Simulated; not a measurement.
**C2H2BF (SMILES C#CBF): RPA@PBE/6-311+G(d,p)**

What is the vertical electron affinity of C2H2BF at RPA@PBE/6-311+G**? 

The calculation is run with an electronic-structure code.

68 further runs of the same task are left out: 68 set aside as unsound or not needed. Runs told in other sessions of the task aren't counted.

## Step 1: Starting point

The species is C2H2BF (6 atoms), meant as a singlet with charge 0. As SMILES, `C#CBF`. Geometry: relaxed at PBE0-D4/def2-TZVP.

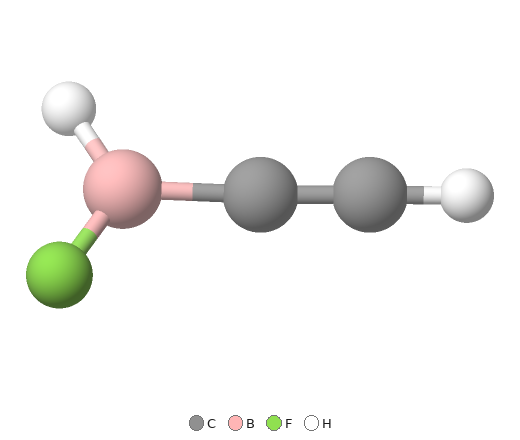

The structure, seen from a chosen angle (carbon grey, boron pink, fluorine green, hydrogen white).

## Step 2: The energy at RPA@PBE/6-311+G(d,p)

job.yaml reads:

```yaml
crystal:
  periodic: [false, false, false]
  atoms:
    - symbol: C
      position_ang: [-0.021100, 0.988400, -1.258500]
    - symbol: C
      position_ang: [0.000900, 0.222400, -0.327200]
    - symbol: B
      position_ang: [0.026000, -0.684600, 0.891800]
    - symbol: F
      position_ang: [0.064900, -1.994400, 0.729000]
    - symbol: H
      position_ang: [-0.040400, 1.658500, -2.087600]
    - symbol: H
      position_ang: [0.011700, -0.254300, 2.006400]
basis:
  gaussian: {orbitals: 6-311+G_st__st_.json}
hamiltonian: {xc: pbe}
correlation: {method: rpa, frozen_orbitals: {B: 1, C: 1, F: 1, H: 0}}
accuracy: high
```

The basis set 6-311+G** is read from a file made from the Basis Set Exchange's data (not shown).

The run is started by

```
$ dft run job.yaml --threads 1 --pin off --max-ram 2610MiB --events-out events.jsonl --progress --plain --runs-dir runs
```

The log of the run:

```text
Warning: RAYON_NUM_THREADS=1 ignored (pool sized by the plan → 1); use --threads N
Functional definition: PBE
  name "PBE"
  parameter kappa = 0.804
  parameter beta = 0.06672455060314922
  exchange = pbe_x(kappa = kappa, mu = beta*pi^2/3)
  correlation = pbe_c(beta = beta)
1770 factors; integrals over basis functions are off by at most 3.4e-9 eV
mean field evaluation 1: about -5486.7683 eV, gradient 5.6e1 eV
mean field evaluation 2: about -5486.7648 eV, gradient 5.6e1 eV
mean field evaluation 4: about -5493.8379 eV, gradient 1.1e1 eV
mean field evaluation 8: about -5494.1628 eV, gradient 3.4e-1 eV
mean field evaluation 16: about -5494.1625 eV, gradient 4.2e-6 eV
mean field -5494.16253256 eV, -201.9067489945 hartree, gradient 2.5e-8 eV, S^2 0.000000; 0 other end points of the search recorded, 0 dependent functions left out
4 core orbitals not correlated: weight in the atoms' cores, before any rotation towards them, 1.000 or more for the frozen orbitals, at most 0.000 for the correlated occupied ones
reference -5470.40536790 eV, -201.0336892964 hartree; 10, 10 occupied and 86, 86 virtual orbitals, 1770 factors
Total energy: -5493.75891494 eV, -201.8919163206 hartree
```

It took 9.3 s on 1 thread of Arm Neoverse V1, shared host; peak memory 0.35 GiB.

## Step 3: The doublet anion at the same level

in.yaml reads:

```yaml
crystal:
  periodic: [false, false, false]
  atoms:
    - {symbol: C, position_ang: [-0.021100, 0.988400, -1.258500]}
    - {symbol: C, position_ang: [0.000900, 0.222400, -0.327200]}
    - {symbol: B, position_ang: [0.026000, -0.684600, 0.891800]}
    - {symbol: F, position_ang: [0.064900, -1.994400, 0.729000]}
    - {symbol: H, position_ang: [-0.040400, 1.658500, -2.087600]}
    - {symbol: H, position_ang: [0.011700, -0.254300, 2.006400]}
basis:
  gaussian: {orbitals: 6-311+G_st__st_.json}
total_charge: -1
magnetization: {spin_polarized: true, initial_magnetization: 1}
hamiltonian: {xc: pbe}
correlation: {method: rpa, frozen_orbitals: {B: 1, C: 1, F: 1, H: 0}}
accuracy: high
```

The basis set 6-311+G** is read from a file made from the Basis Set Exchange's data (not shown).

The run is started by

```
$ dft run in.yaml --threads 1 --pin off --max-ram 2610MiB --events-out events.jsonl --progress --plain --runs-dir runs
```

The log of the run, cut to the lines that bear on the results:

```text
Warning: RAYON_NUM_THREADS=1 ignored (pool sized by the plan → 1); use --threads N
[... 2 set-up lines as earlier in the session ...]
[...]
1770 factors; integrals over basis functions are off by at most 3.4e-9 eV
[...]
mean field -5494.18366163 eV, -201.9075254735 hartree, gradient 1.4e-8 eV, S^2 0.753679; 6 other end points of the search recorded, 0 dependent functions left out
4 core orbitals not correlated: weight in the atoms' cores, before any rotation towards them, 1.000 or more for the frozen orbitals, at most 0.000 for the correlated occupied ones
reference -5469.55896188 eV, -201.0025844489 hartree; 11, 10 occupied and 85, 86 virtual orbitals, 1770 factors
Total energy: -5493.45527683 eV, -201.8807578257 hartree
```

Run time: 20 s. Hardware: 1 thread of Arm Neoverse V1, shared host; peak memory 0.44 GiB.

## Step 4: Summary of results

At RPA@PBE/6-311+G**, 4 core orbitals frozen:

| quantity | value |
| --- | --- |
| singlet C2H2BF: total energy | -201.89192 Eh |
| singlet C2H2BF: RPA correlation energy (valence) | -858.2 mEh |
| doublet anion: total energy | -201.88076 Eh |
| doublet anion: RPA correlation energy (valence) | -878.2 mEh |
| doublet anion: ⟨S²⟩ of the reference determinant | 0.754 |
| vertical electron affinity (to the doublet anion) | -0.304 eV |

What this shows: The anion lies 0.30 eV (29.3 kJ/mol) above the neutral: the electron isn't bound at this level, and such a value depends on the basis.
